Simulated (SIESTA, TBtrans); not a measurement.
# Transport through 5 atomic layers of AlP(001), P-terminated, between Pt(100) leads (relaxed at zero bias, lead layers held)

Which level of theory is enough for the transmission of 5 atomic layers of AlP(001), P-terminated, between Pt(100) leads (relaxed at zero bias, lead layers held)? The current runs along the third cell vector; the first and last atoms are layers of the leads.

Method: PBE, numerical atomic orbitals (DZP), PseudoDojo norm-conserving files converted to PSML; other levels are named step by step, in the first sound run; inputs show where later runs differ, in SIESTA 5.4.2 and TBtrans 5.4.2.

## Step 1: Set-up

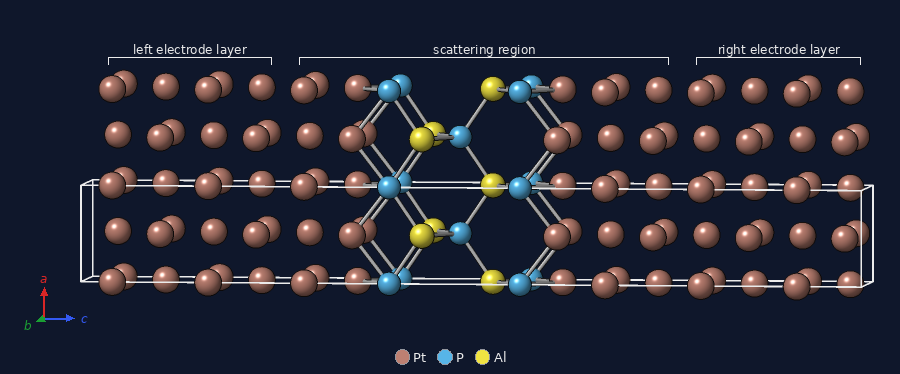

Start, viewed from the side, with the c axis across the page; platinum pink, phosphorus blue, aluminium yellow. 2×1×1 cells are drawn. Some periodic images of atoms are drawn too.

The cell holds 31 atoms: 26 Pt, 3 P and 2 Al. Its edges and angles: a = 3.970 Å, b = 3.970 Å, c = 32.308 Å, α = 90.0°, β = 90.0°, γ = 90.0°. Regions: left electrode layer, 8 atoms (8 Pt); scattering region, 15 atoms (10 Pt, 3 P and 2 Al); right electrode layer, 8 atoms (8 Pt). The structure's axis is c.

## Step 2: Relaxation with the leads held

The cell was put together by a script, and a conductance hangs on how the channel binds, so the channel relaxes first, in a cell of fixed length. The input lists the atoms that are held; the electrode layers are among them, since they must match the electrode run.

The input, RELAX.fdf:

```
SystemLabel RELAX
NumberOfAtoms 31
NumberOfSpecies 3
%block ChemicalSpeciesLabel
  1 78 Pt
  2 15 P
  3 13 Al
%endblock ChemicalSpeciesLabel
LatticeConstant 1.0 Ang
%block LatticeVectors
  3.970000 0.000000 0.000000
  0.000000 3.970000 0.000000
  0.000000 0.000000 32.308392
%endblock LatticeVectors
AtomicCoordinatesFormat Ang
%block AtomicCoordinatesAndAtomicSpecies
  0.000000 0.000000 0.992500 1
  1.985000 1.985000 0.992500 1
  1.985000 0.000000 2.977500 1
  0.000000 1.985000 2.977500 1
  0.000000 0.000000 4.962500 1
  1.985000 1.985000 4.962500 1
  1.985000 0.000000 6.947500 1
  0.000000 1.985000 6.947500 1
  0.000000 0.000000 8.932500 1
  1.985000 1.985000 8.932500 1
  1.985000 0.000000 10.917500 1
  0.000000 1.985000 10.917500 1
  0.000000 0.000000 12.453688 2
  1.985000 0.000000 13.807692 3
  1.985000 1.985000 15.161696 2
  0.000000 1.985000 16.515700 3
  0.000000 0.000000 17.869703 2
  1.985000 0.000000 19.405892 1
  0.000000 1.985000 19.405892 1
  0.000000 0.000000 21.390892 1
  1.985000 1.985000 21.390892 1
  1.985000 0.000000 23.375892 1
  0.000000 1.985000 23.375892 1
  0.000000 0.000000 25.360892 1
  1.985000 1.985000 25.360892 1
  1.985000 0.000000 27.345892 1
  0.000000 1.985000 27.345892 1
  0.000000 0.000000 29.330892 1
  1.985000 1.985000 29.330892 1
  1.985000 0.000000 31.315892 1
  0.000000 1.985000 31.315892 1
%endblock AtomicCoordinatesAndAtomicSpecies
XC.Functional GGA
XC.Authors PBE
PAO.BasisSize DZP
PAO.EnergyShift 0.01 Ry
PAO.SplitNorm 0.15
Mesh.Cutoff 200 Ry
ElectronicTemperature 1200 K
Spin non-polarized
MaxSCFIterations 100
SCF.MustConverge false
SCF.DM.Tolerance 0.001
SCF.H.Tolerance 0.01 eV
SCF.Mixer.Method Pulay
SCF.Mixer.Weight 0.1
SCF.Mixer.History 8
WriteMullikenPop 1
%block kgrid.MonkhorstPack
  4 0 0 0.0
  0 4 0 0.0
  0 0 1 0.0
%endblock kgrid.MonkhorstPack
Diag.ParallelOverK true
MD.TypeOfRun Broyden
MD.Steps 14
MD.MaxForceTol 0.1 eV/Ang
MD.MaxDispl 0.15 Ang
Geometry.Must.Converge false
WriteForces true
WriteMDXmol true
%block Geometry.Constraints
  atom [1 -- 8]
  atom [24 -- 31]
%endblock Geometry.Constraints
```

The run is started by

```
$ OMP_NUM_THREADS=1 mpirun -n 4 siesta RELAX.fdf > relax.out
```

Log:

```text
[set-up: chosen lines alone; mixer, timer, moment and ruler lines and repeats of a warning are left out throughout]
                           *  WELCOME TO SIESTA  *
reinit: Reading from file RELAX.fdf
reinit: System Label: RELAX
Semicore shell(s) with  8 electrons included in the valence for Pt
%block PAO.Basis                 # Define Basis set
# WARNING: This information might be incomplete!
Pt                    5                    # Species label, number of l-shells
 n=5   0   1                         # n, l, Nzeta
   2.496
   1.000
 n=6   0   2                         # n, l, Nzeta
   6.393      4.658
   1.000      1.000
 n=5   1   1                         # n, l, Nzeta
   2.949
   1.000
 n=6   1   1                         # n, l, Nzeta
   6.393
   1.000
 n=5   2   2                         # n, l, Nzeta
   4.859      3.270
   1.000      1.000
P                     2                    # Species label, number of l-shells
 n=3   0   2                         # n, l, Nzeta
   4.859      3.414
   1.000      1.000
 n=3   1   2 P   1                   # n, l, Nzeta, Polarization, NzetaPol
   6.081      4.321
   1.000      1.000
Al                    2                    # Species label, number of l-shells
 n=3   0   2                         # n, l, Nzeta
   6.130      4.449
   1.000      1.000
 n=3   1   2 P   1                   # n, l, Nzeta, Polarization, NzetaPol
   7.969      5.883
   1.000      1.000
%endblock PAO.Basis
siesta: System type = bulk
initatomlists: Number of atoms, orbitals, and projectors:     31   559   922
redata: Spin configuration                          = none
redata: Mesh Cutoff                                 =   200.0000 Ry
redata: Max. number of SCF Iter                     =      100
Total number of electrons:   489.000000
siesta: k-grid: Number of k-points = 11
  [ 1 -- 8 ]
  [ 24 -- 31 ]
                        Begin Broyden opt. move =      0
Attempting to read DM from file... Failed...
InitMesh: MESH = 36 x 36 x 288 = 373248
InitMesh: Mesh cutoff (required, used) =   200.000   219.612 Ry
[...]
iscf     Eharris(eV)        E_KS(eV)     FreeEng(eV)     dDmax    Ef(eV) dHmax(eV)
   scf:    1   -87976.497609   -91367.061189   -91368.574230  1.014681  0.171594281.053953
   scf:    2   289823.658953    27051.410715    27050.769484 40.623410  0.440119**********
   scf:    3   -88618.237968   -90994.528150   -90995.225525 40.885873 -0.976398180.485234
   scf:    4   -91430.427946   -92649.984563   -92651.079725  0.851270 -1.118795126.133727
   scf:    5   -92877.415912   -92875.618088   -92876.951232  0.351467 -1.328198 75.944505
   scf:    6   -91278.242559   -92607.827234   -92609.125760  0.324970 -1.331477141.988262
   scf:    7   -92591.598035   -92620.227855   -92621.534408  0.065475 -1.351291143.520305
   scf:    8   -90985.212877   -92627.779895   -92629.037995  0.437710 -1.836497132.271077
   scf:    9   -91780.431585   -92248.223546   -92249.386688  0.149620 -1.988970186.828923
   scf:   10   -92119.399609   -92191.348431   -92192.547991  0.104533 -2.080625194.123923
   scf:   11   -93227.539334   -93005.505604   -93006.915250  0.223022 -2.340297 49.132478
   scf:   12   -93033.451699   -93020.702864   -93022.132677  0.061330 -2.195896 40.004862
[... 94 or more further cycles, with the geometry moves between them ...]
   scf:   19   -93057.097727   -93057.097709   -93058.575929  0.000086 -2.433062  0.003921
SCF Convergence by DM+H criterion
max |DM_out - DM_in|         :     0.0000855125
max |H_out - H_in|      (eV) :     0.0039213879
SCF cycle converged after 19 iterations
[...]
siesta: E_KS(eV) =           -93057.0977
[...]
Max    0.202741    constrained
[...]
Begin Broyden opt. move =      4
[...]
InitMesh: MESH = 36 x 36 x 288 = 373248
InitMesh: Mesh cutoff (required, used) =   200.000   219.612 Ry
[...]
iscf     Eharris(eV)        E_KS(eV)     FreeEng(eV)     dDmax    Ef(eV) dHmax(eV)
   scf:    1   -93055.582711   -93056.526085   -93058.005690  0.011183 -2.437206  5.022156
   scf:    2   -46902.913453   -77705.624454   -77706.560452  3.367979 -0.616212799.306496
   scf:    3   -93540.744458   -93047.795268   -93049.237622  3.366243 -2.452461 16.912561
   scf:    4   -93043.304224   -93050.883710   -93052.344635  0.035670 -2.453366 16.850435
   scf:    5   -93058.315178   -93056.578086   -93058.054609  0.018517 -2.438963  4.831554
   scf:    6   -93057.114714   -93056.882861   -93058.360386  0.002408 -2.438482  3.205975
   scf:    7   -93056.971267   -93056.928422   -93058.406096  0.000603 -2.438402  2.848492
   scf:    8   -93056.902814   -93057.077445   -93058.556451  0.005698 -2.437324  1.027207
   scf:    9   -93057.106297   -93057.094507   -93058.573351  0.000668 -2.437439  0.553177
   scf:   10   -93057.103060   -93057.100854   -93058.579628  0.000629 -2.437523  0.117495
   scf:   11   -93057.101439   -93057.101284   -93058.579937  0.000208 -2.437578  0.008575
SCF Convergence by DM+H criterion
max |DM_out - DM_in|         :     0.0002077867
max |H_out - H_in|      (eV) :     0.0085745177
SCF cycle converged after 11 iterations
[...]
siesta: E_KS(eV) =           -93057.1013
[...]
Max    0.090325    constrained
[...]
outcoor: Relaxed atomic coordinates (Ang):
[...]
siesta: Final energy (eV):
siesta:  Band Struct. =  -15552.223378
siesta:       Kinetic =   26588.094613
siesta:       Hartree =  107049.848818
siesta:         Edftu =       0.000000
siesta:       Eso     =       0.000000
siesta:    Ext. field =       0.000000
siesta:         Exch. =  -15984.189527
siesta:         Corr. =   -1046.323295
siesta:     Bulk bias =       0.000000
siesta:   Exch.-corr. =  -17030.512823
siesta:  Ion-electron = -243952.466315
siesta:       Ion-ion =   34287.934422
siesta:       Ekinion =       0.000000
siesta: D3 dispersion =       0.000000
siesta:         Total =  -93057.101284
siesta:         Fermi =      -2.437578
siesta: Atomic forces (eV/Ang):
siesta:      1   -0.000000   -0.000000    0.048616
siesta:      2   -0.000000   -0.000000   -0.053643
siesta:      3    0.000000   -0.000000   -0.006246
siesta:      4    0.000000    0.000000    0.043160
siesta:      5   -0.000000    0.000000   -0.096099
siesta:      6    0.000000    0.000000    0.139558
siesta:      7    0.000000    0.000000   -0.011052
siesta:      8    0.000000   -0.000000   -0.179133
siesta:      9    0.000000    0.000000    0.037034
siesta:     10   -0.000000   -0.000000    0.019859
siesta:     11   -0.000000    0.000000    0.090325
siesta:     12   -0.000000   -0.000000    0.088688
siesta:     13    0.000000    0.000000    0.041742
siesta:     14    0.000000   -0.000000   -0.000922
siesta:     15    0.000000    0.000000   -0.001213
siesta:     16   -0.000000   -0.000000    0.003081
siesta:     17   -0.000000    0.000000   -0.029040
siesta:     18   -0.000000    0.000000   -0.084494
siesta:     19    0.000000    0.000000   -0.054609
siesta:     20   -0.000000   -0.000000   -0.033384
siesta:     21   -0.000000    0.000000    0.005166
siesta:     22   -0.000000   -0.000000   -0.048370
siesta:     23    0.000000    0.000000   -0.062157
siesta:     24   -0.000000   -0.000000    0.201091
siesta:     25   -0.000000    0.000000   -0.036053
siesta:     26   -0.000000   -0.000000   -0.052715
siesta:     27    0.000000    0.000000    0.004047
siesta:     28   -0.000000    0.000000   -0.051258
siesta:     29    0.000000   -0.000000    0.051288
siesta:     30   -0.000000    0.000000    0.008117
siesta:     31    0.000000   -0.000000    0.003095
siesta: ----------------------------------------
siesta:    Tot    0.000000    0.000001   -0.015519
[...]
WARNING: BASIS_ENTHALPY and BASIS_HARRIS_ENTHALPY files are deprecated. They will be removed in future releases.
[...]
Mulliken Atomic Populations:
Atom #   charge [q] valence [e]  Species
     1    -0.000439   18.000439  Pt
     2     0.000434   17.999566  Pt
     3     0.000307   17.999693  Pt
     4    -0.000491   18.000491  Pt
     5     0.001763   17.998237  Pt
     6    -0.002857   18.002857  Pt
     7    -0.005216   18.005216  Pt
     8    -0.003468   18.003468  Pt
     9    -0.031451   18.031451  Pt
    10    -0.028950   18.028950  Pt
    11     0.058606   17.941394  Pt
    12     0.014534   17.985466  Pt
    13     0.177933    4.822067  P
    14    -0.418605    3.418605  Al
    15     0.476514    4.523486  P
    16    -0.418363    3.418363  Al
    17     0.176979    4.823021  P
    18     0.013743   17.986257  Pt
    19     0.057591   17.942409  Pt
    20    -0.029259   18.029259  Pt
    21    -0.025724   18.025724  Pt
    22    -0.004783   18.004783  Pt
    23    -0.006599   18.006599  Pt
    24     0.000461   17.999539  Pt
    25    -0.003790   18.003790  Pt
    26     0.000376   17.999624  Pt
    27     0.001242   17.998758  Pt
    28    -0.000570   18.000570  Pt
    29     0.000313   17.999687  Pt
    30    -0.000101   18.000101  Pt
    31    -0.000128   18.000128  Pt
--------------------
 Total    -0.000000
[...]
Job completed
Job completed
```

Wall time 5.8 min (4 MPI ranks of Arm Neoverse V1, shared host); peak memory 1.2 GiB.

Step by step:

| step | energy less that of the first step (eV) |
| --- | --- |
| 1 | 0.0000 |
| 2 | -0.1743 |
| 3 | -0.3306 |
| 4 | -0.3493 |

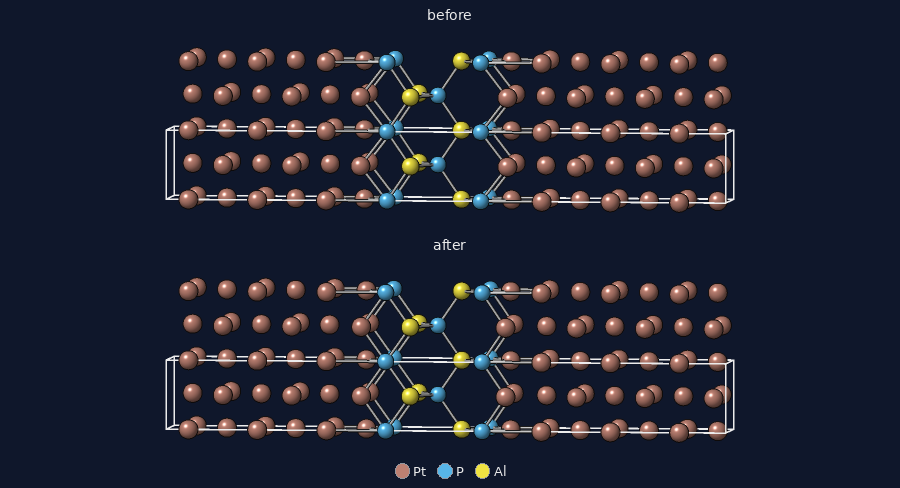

The structure before and after the relaxation, drawn at the same scale.

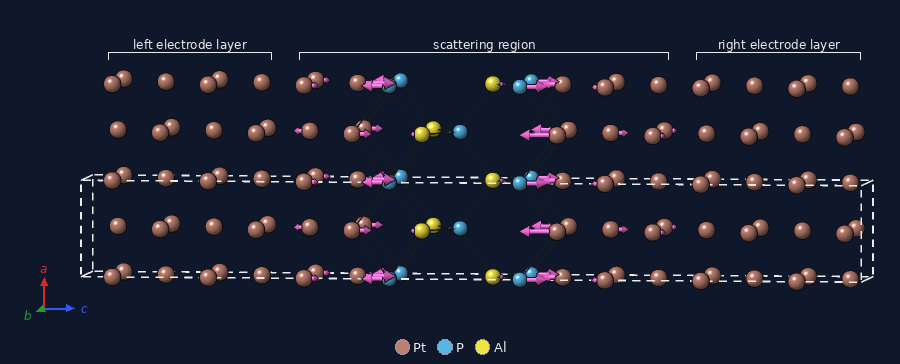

Displacements in the relaxation, exaggerated; the longest in the cell stands for 0.11 Å. 2×1×1 cells are drawn. Some periodic images of atoms are drawn too.

The atoms that moved most (Å):

| atom | dx | dy | dz | length |
| --- | --- | --- | --- | --- |
| Pt18 | 0.000 | 0.000 | -0.111 | 0.111 |
| Pt12 | 0.000 | 0.000 | 0.110 | 0.110 |
| P17 | 0.000 | 0.000 | 0.078 | 0.078 |
| P13 | 0.000 | 0.000 | -0.077 | 0.077 |
| Pt19 | 0.000 | 0.000 | -0.047 | 0.047 |
| Pt11 | 0.000 | 0.000 | 0.046 | 0.046 |
| Pt21 | 0.000 | 0.000 | 0.040 | 0.040 |
| Pt10 | 0.000 | 0.000 | -0.033 | 0.033 |

The relaxed structure:

```cif
data_structure
_symmetry_space_group_name_H-M 'P 1'
_symmetry_Int_Tables_number 1
_cell_length_a 3.9700
_cell_length_b 3.9700
_cell_length_c 32.3084
_cell_angle_alpha 90.000
_cell_angle_beta 90.000
_cell_angle_gamma 90.000
_cell_volume 509.21
loop_
_atom_site_label
_atom_site_type_symbol
_atom_site_fract_x
_atom_site_fract_y
_atom_site_fract_z
_atom_site_occupancy
Pt1 Pt 0.00000 0.00000 0.03072 1
Pt2 Pt 0.50000 0.50000 0.03072 1
Pt3 Pt 0.50000 0.00000 0.09216 1
Pt4 Pt 0.00000 0.50000 0.09216 1
Pt5 Pt 0.00000 0.00000 0.15360 1
Pt6 Pt 0.50000 0.50000 0.15360 1
Pt7 Pt 0.50000 0.00000 0.21504 1
Pt8 Pt 0.00000 0.50000 0.21504 1
Pt9 Pt 0.00000 0.00000 0.27729 1
Pt10 Pt 0.50000 0.50000 0.27546 1
Pt11 Pt 0.50000 0.00000 0.33934 1
Pt12 Pt 0.00000 0.50000 0.34133 1
P13 P 0.00000 0.00000 0.38307 1
Al14 Al 0.50000 0.00000 0.42684 1
P15 P 0.50000 0.50000 0.46928 1
Al16 Al 0.00000 0.50000 0.51170 1
P17 P 0.00000 0.00000 0.55550 1
Pt18 Pt 0.50000 0.00000 0.59722 1
Pt19 Pt 0.00000 0.50000 0.59920 1
Pt20 Pt 0.00000 0.00000 0.66140 1
Pt21 Pt 0.50000 0.50000 0.66331 1
Pt22 Pt 0.50000 0.00000 0.72413 1
Pt23 Pt 0.00000 0.50000 0.72368 1
Pt24 Pt 0.00000 0.00000 0.78496 1
Pt25 Pt 0.50000 0.50000 0.78496 1
Pt26 Pt 0.50000 0.00000 0.84640 1
Pt27 Pt 0.00000 0.50000 0.84640 1
Pt28 Pt 0.00000 0.00000 0.90784 1
Pt29 Pt 0.50000 0.50000 0.90784 1
Pt30 Pt 0.50000 0.00000 0.96928 1
Pt31 Pt 0.00000 0.50000 0.96928 1
```

This step gave:

```
free energy                            : -93058.5799 eV
Fermi energy                           : -2.438 eV
orbitals                               : 559
largest force component on a free atom : 0.09033 eV/Å
geometry steps                         : 5
```

The path lists 4 of the run's 5 geometries; the energy of the last one is missing from the table. From the first geometry to the last the energy changes by -0.353 eV.

(Part 1 of 3 ends here.)

[Logs are printed without paths, hosts, clocks, repeated set-up lines and the standing remarks that a program may print on its own settings, such as how far it seeks lower states.]

[Hosts, paths, dates, database ids (printed as entryN), source tags and the programs' standing remarks are cut or masked in the printed files.]

[The hand estimate by Mott's formula is printed only where it lies within 25 % of the full integral.]
